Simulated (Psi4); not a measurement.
# MP3/cc-pVDZ run of C4H4 (SMILES C#CC=C)

Aim: the vertical ionisation energy of C4H4 at MP3/cc-pVDZ, from 2 runs. 

The calculation is run with Psi4 1.11.

1 further run of the same task is left out (set aside as unsound or not needed).

**1. The molecule**

C4H4 has 8 atoms, charge 0, and is taken as a singlet. As SMILES, `C#CC=C`. The coordinates come from a PBE0-D4/def2-TZVP relaxation.

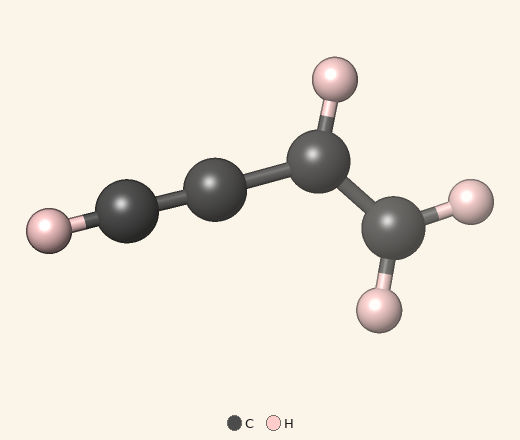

Viewed from a chosen angle; carbon dark grey, hydrogen pink.

**2. The energy at MP3/cc-pVDZ**

job.json reads:

```json
{
 "schema_name": "qcschema_input",
 "schema_version": 1,
 "molecule": {
  "schema_name": "qcschema_molecule",
  "schema_version": 2,
  "symbols": ["C", "C", "C", "C", "H", "H", "H", "H"],
  "geometry": [-2.06246599, 2.98614522, -1.69005766, -0.65074609, 1.57981104, -0.5954527, 1.05316327, -0.01885947, 0.71607392, 0.84589811, -2.52516543, 0.82000886, -3.32075903, 4.21633803, -2.66334221, 2.60729293, 0.91791557, 1.67866261, 2.21026147, -3.64579192, 1.85433155, -0.68264467, -3.51037415, -0.12020548],
  "molecular_charge": 0,
  "molecular_multiplicity": 1,
  "fix_symmetry": "c1"
 },
 "driver": "energy",
 "model": {
  "method": "mp3",
  "basis": "cc-pVDZ"
 },
 "keywords": {
  "puream": true,
  "e_convergence": 1e-09,
  "d_convergence": 1e-08,
  "scf_type": "pk",
  "num_frozen_docc": 4,
  "mp_type": "conv"
 }
}
```

Run with:

```bash
$ psi4 --qcschema job.json -n 1 --memory 2200MB
```

stdout:

```text
[...]
  Running in c1 symmetry.
[...]
  Nuclear repulsion =   90.450175838232852
[...]
  Multiplicity = 1
[...]
  Nalpha       = 14
  Nbeta        = 14
[...]
    Number of basis functions: 76
[...]
   @RHF iter   1:  -153.65462459898518   -9.79892e-01   3.98547e-03 ADIIS/DIIS
[...]
   @RHF iter  13:  -153.72119409240409   -2.47269e-12   5.34615e-09 DIIS
[...]
    Orbital Energies [Eh]
    ---------------------
    Doubly Occupied:
       1A    -11.264271     2A    -11.252614     3A    -11.242862
       4A    -11.235936     5A     -1.093140     6A     -1.004799
       7A     -0.841685     8A     -0.719032     9A     -0.671341
      10A     -0.621197    11A     -0.538430    12A     -0.464054
      13A     -0.393604    14A     -0.342365
[...]
  @RHF Final Energy:  -153.72119409240409
   => Energetics <=
    Nuclear Repulsion Energy =             90.4501758382328518
    One-Electron Energy =                -384.9720786014372607
    Two-Electron Energy =                 140.8007086708003328
    Total Energy =                       -153.7211940924040903
[...]
 Multipole Moments:
 ------------------------------------------------------------------------------------
     Multipole            Electronic (a.u.)      Nuclear  (a.u.)        Total (a.u.)
 ------------------------------------------------------------------------------------
 L = 1.  Multiply by 2.5417464519 to convert [e a0] to [Debye]
 Dipole X            :         -0.6638018            0.7451945            0.0813926
 Dipole Y            :          1.6898262           -1.8506709           -0.1608448
 Dipole Z            :         -0.6150481            0.6859619            0.0709138
 Magnitude           :                                                    0.1937126
[...]
	SCS-MP2 Total Energy (a.u.)        :  -154.22674314086584
	SOS-MP2 Total Energy (a.u.)        :  -154.22311223348524
[...]
	SOS-PI-MP2 Total Energy (a.u.)     :  -154.26172132126072
[...]
	MP2 Total Energy (a.u.)            :  -154.23400495562703
[...]
	SCS-MP3 Total Energy (a.u.)        :  -154.23322180660534
[...]
	MP3 Total Energy (a.u.)            :  -154.25991961858503
[...]
```

The result, in JSON:

```text
{
 "driver": "energy",
 "model": {
  "method": "mp3",
  "basis": "cc-pVDZ"
 },
 "success": true,
 "return_result": -154.25991961858503,
 "properties": {
  "calcinfo_nbasis": 76,
  "calcinfo_nmo": 76,
  "calcinfo_nalpha": 14,
  "calcinfo_nbeta": 14,
  "calcinfo_natom": 8,
  "nuclear_repulsion_energy": 90.45017583823285,
  "return_energy": -154.25991961858503,
  "scf_one_electron_energy": -384.97207860143726,
  "scf_two_electron_energy": 140.80070867080033,
  "scf_dipole_moment": [0.08139263609545466, -0.16084477811565012, 0.07091375728814486],
  "scf_total_energy": -153.7211940924041,
  "scf_iterations": 13,
  "mp2_same_spin_correlation_energy": -0.12671998546821148,
  "mp2_opposite_spin_correlation_energy": -0.3860908777547279,
  "mp2_singles_energy": 0.0,
  "mp2_doubles_energy": -0.5128108632229393,
  "mp2_correlation_energy": -0.5128108632229385,
  "mp2_total_energy": -154.23400495562703
 }
}
```

Run time: 13 s. Hardware: 1 thread of Intel Xeon at 2.50GHz (Skylake/Cascade Lake), shared host; peak memory 0.46 GiB.

**3. The doublet cation, same level**

job.inp reads:

```
memory 2.2 GB

molecule m {
  1 2
  C     -2.06246599     2.98614522    -1.69005766
  C     -0.65074609     1.57981104    -0.59545270
  C      1.05316327    -0.01885947     0.71607392
  C      0.84589811    -2.52516543     0.82000886
  H     -3.32075903     4.21633803    -2.66334221
  H      2.60729293     0.91791557     1.67866261
  H      2.21026147    -3.64579192     1.85433155
  H     -0.68264467    -3.51037415    -0.12020548
  units bohr
  symmetry c1
}

set globals {
  reference       uhf
  puream          true
  e_convergence   1e-09
  d_convergence   1e-08
  scf_type        pk
  num_frozen_docc 4
  maxiter         100
  mp_type         conv
}

e_tot = energy('mp3/cc-pVDZ')
```

Run with:

```bash
$ psi4 -i job.inp -o job.out -n 1
```

job.out:

```text
[...]
  Running in c1 symmetry.
[...]
  Nuclear repulsion =   90.450175838232852
[...]
  Multiplicity = 2
[...]
  Nalpha       = 14
  Nbeta        = 13
[...]
    Number of basis functions: 76
[...]
   @UHF iter   1:  -153.36934448318922   -6.94611e-01   2.87188e-03 ADIIS/DIIS
[...]
   @UHF iter  23:  -153.42194846026172   -2.13163e-12   7.13524e-09 DIIS
[...]
   @S^2 Observed:                8.901149513E-01
[...]
    Orbital Energies [Eh]
    ---------------------
    Alpha Occupied:
       1A    -11.534245     2A    -11.529364     3A    -11.527621
       4A    -11.514959     5A     -1.369475     6A     -1.303459
       7A     -1.100134     8A     -0.973611     9A     -0.928702
      10A     -0.879558    11A     -0.782337    12A     -0.740784
      13A     -0.666225    14A     -0.647876
    Alpha Virtual:
      15A     -0.146972    16A     -0.043534    17A      0.026695
      18A      0.033210    19A      0.038408    20A      0.044826
      21A      0.080319    22A      0.208260    23A      0.233140
      24A      0.292154    25A      0.335427    26A      0.399222
[...]
  @UHF Final Energy:  -153.42194846026172
   => Energetics <=
    Nuclear Repulsion Energy =             90.4501758382328518
    One-Electron Energy =                -377.6424280070207260
    Two-Electron Energy =                 133.7703037085261712
    Total Energy =                       -153.4219484602617172
  UHF NO Occupations:
  HONO-2 :   12  A 1.9903717
  HONO-1 :   13  A 1.9406772
[...]
 Multipole Moments:
 ------------------------------------------------------------------------------------
     Multipole            Electronic (a.u.)      Nuclear  (a.u.)        Total (a.u.)
 ------------------------------------------------------------------------------------
 L = 1.  Multiply by 2.5417464519 to convert [e a0] to [Debye]
 Dipole X            :         -0.7801172            0.7451945           -0.0349227
 Dipole Y            :          1.6182441           -1.8506709           -0.2324268
 Dipole Z            :         -0.6869596            0.6859619           -0.0009978
 Magnitude           :                                                    0.2350379
[...]
	SCS-MP2 Total Energy (a.u.)        :  -153.87095380119371
	SOS-MP2 Total Energy (a.u.)        :  -153.86798485155751
[...]
	SOS-PI-MP2 Total Energy (a.u.)     :  -153.90229534319565
[...]
	MP2 Total Energy (a.u.)            :  -153.87689170046613
[...]
	SCS-MP3 Total Energy (a.u.)        :  -153.87986035387650
[...]
	MP3 Total Energy (a.u.)            :  -153.91251791119723
[...]
```

It took 21 s on 1 thread of Intel Xeon at 2.50GHz (Skylake/Cascade Lake), shared host; peak memory 0.47 GiB.

**4. Summary of results**

Level: MP3/cc-pVDZ, 4 core orbitals frozen.

| quantity | value |
| --- | --- |
| singlet C4H4: total energy | -154.25992 Eh |
| singlet C4H4: HOMO energy (Hartree–Fock orbitals) | -9.32 eV |
| singlet C4H4: LUMO energy (Hartree–Fock orbitals) | 3.16 eV |
| singlet C4H4: HOMO–LUMO gap (Hartree–Fock orbitals) | 12.48 eV |
| singlet C4H4: correlation energy (4 core orbitals frozen) | -538.7 mEh |
| doublet cation: total energy | -153.91252 Eh |
| doublet cation: HOMO energy (Hartree–Fock orbitals) (highest over α and β) | -17.63 eV |
| doublet cation: LUMO energy (Hartree–Fock orbitals) (lowest over α and β) | -7.08 eV |
| doublet cation: correlation energy (4 core orbitals frozen) | -490.6 mEh |
| doublet cation: ⟨S²⟩ of the reference determinant | 0.890 |
| vertical ionisation energy (to the doublet cation) | 9.453 eV |

**Reading.** Removing an electron at fixed nuclei costs 9.45 eV (218 kcal/mol). ⟨S²⟩ (doublet cation) is 0.89 where a pure doublet has 0.75: the reference is spin-contaminated.
